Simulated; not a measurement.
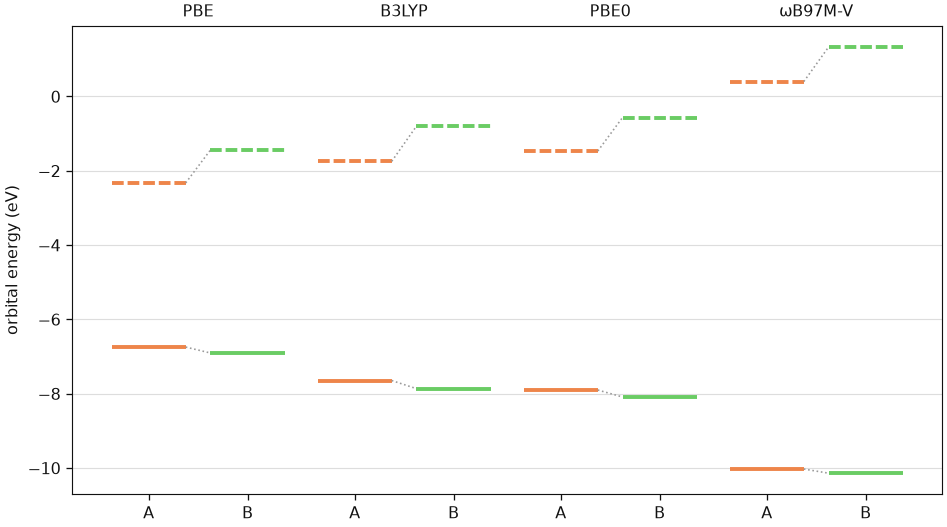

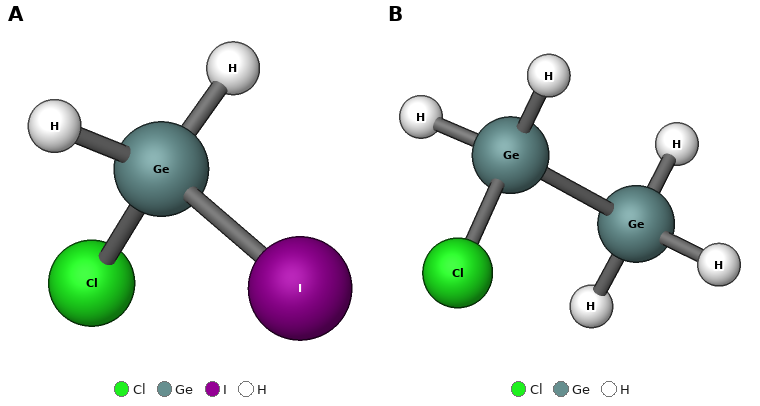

One change: A, GeH₂ICl (SMILES [Cl][GeH2][I]), becomes B, Ge₂H₅Cl (SMILES [Cl][GeH2][GeH3]). I on Ge is replaced by GeH₃. HOMO (solid) and LUMO (dashed) computed in def2-TZVPP at PBE0-D4/def2-TZVP geometries, both minima by their frequencies, gas phase. Empty levels above zero depend strongly on the basis.

**What does the change do to HOMO and LUMO?**

PBE: the HOMO falls by 0.16 eV, the LUMO rises by 0.89 eV, and the separation goes from 4.42 to 5.47 eV. B3LYP: the HOMO falls by 0.22 eV, the LUMO rises by 0.95 eV, and the separation goes from 5.90 to 7.07 eV. PBE0: the HOMO falls by 0.19 eV, the LUMO rises by 0.90 eV, and the separation goes from 6.43 to 7.52 eV. ωB97M-V: the HOMO falls by 0.11 eV, the LUMO rises by 0.93 eV, and the separation goes from 10.43 to 11.47 eV.

**Do the functionals agree on the effect?**

They agree on the direction for both levels; the HOMO shift lies between −0.22 and −0.11 eV and the LUMO shift between 0.89 and 0.95 eV, while the separations themselves differ by up to 6.0 eV between functionals.

Note: core potentials past krypton; spin-orbit coupling is left out, and with I it can shift these values.
